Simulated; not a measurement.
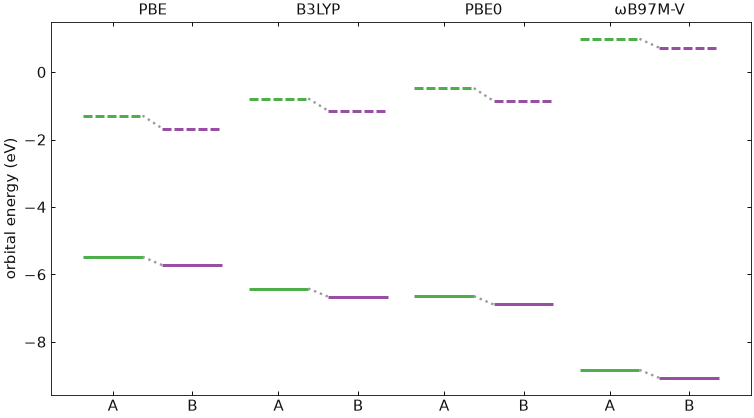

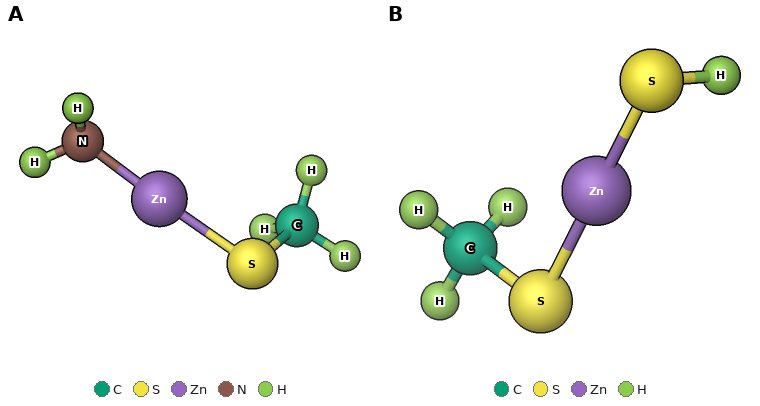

One change: A, CH₅NSZn (SMILES C[S][Zn][NH2]), becomes B, CH₄S₂Zn (SMILES C[S][Zn][SH]). NH₂ on Zn is replaced by SH. HOMO (solid) and LUMO (dashed) computed in def2-TZVPP at PBE0-D4/def2-TZVP geometries, both minima by their frequencies, gas phase. Empty levels above zero depend strongly on the basis.

Q: What does the change do to HOMO and LUMO?

A: PBE: the HOMO falls by 0.25 eV, the LUMO falls by 0.39 eV, and the separation goes from 4.19 to 4.05 eV. B3LYP: the HOMO falls by 0.24 eV, the LUMO falls by 0.36 eV, and the separation goes from 5.64 to 5.52 eV. PBE0: the HOMO falls by 0.25 eV, the LUMO falls by 0.38 eV, and the separation goes from 6.17 to 6.03 eV. ωB97M-V: the HOMO falls by 0.24 eV, the LUMO falls by 0.26 eV, and the separation goes from 9.82 to 9.79 eV.

Q: Do the functionals agree on the effect?

A: They agree on the direction for both levels; the HOMO shift lies between −0.25 and −0.24 eV and the LUMO shift between −0.39 and −0.26 eV, while the separations themselves differ by up to 5.7 eV between functionals.

Caveats: one conformer of each flexible molecule.
